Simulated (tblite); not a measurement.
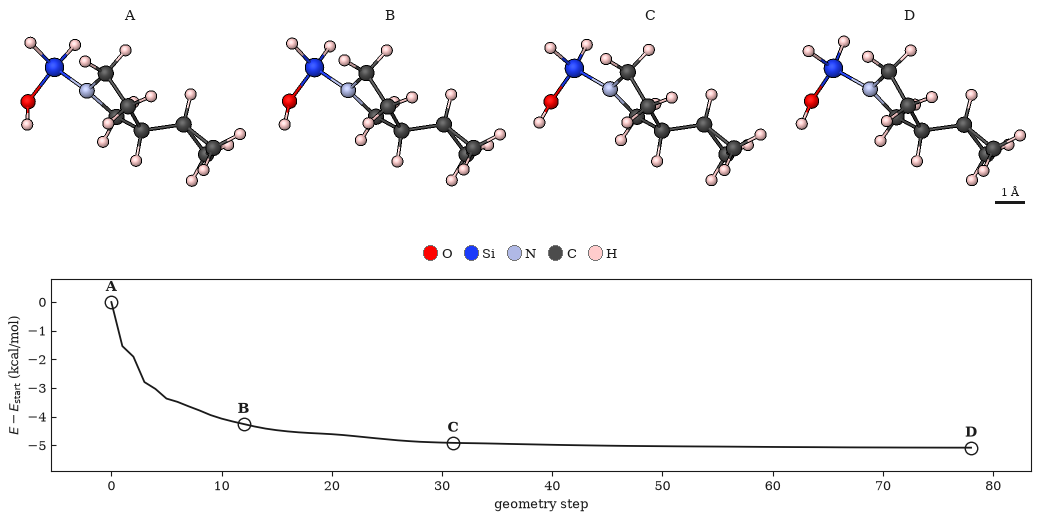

Frames of a relaxation of C7H15NOSi, marked on the history of the run. The picture is a ball-and-stick view, seen from a free direction.

Method: GFN2-xTB geometry optimisation, gas phase (tblite). 

> Describe the path.

The energy falls by 5.08 kcal/mol in 78 geometry steps. An H atom moves most after the best rigid fit: 0.40 Å. By element the largest moves are H 0.40 Å, O 0.19 Å, C 0.13 Å, N 0.12 Å, Si 0.09 Å. Some distances before and after: C–N 1.484 → 1.449 Å, H–Si 1.492 → 1.464 Å, N–Si 1.694 → 1.715 Å, H–O 0.974 → 0.954 Å. Bond angles that change, for instance: O–Si–H 111.9° → 99.7°, N–Si–H 109.3° → 117.5°, Si–O–H 112.4° → 120.4°. Among other motions, torsion angles change about O–Si by about 30°. Cost: 0.82 s on 1 thread of Arm Neoverse V1, with other jobs on the host. From step 0 to 12: an H atom moves most (0.21 Å), energy −4.25 kcal/mol. From step 12 to 31: an H atom moves most (0.21 Å), energy −0.66 kcal/mol. From step 31 to 78: an H atom moves most (0.18 Å), energy −0.17 kcal/mol.
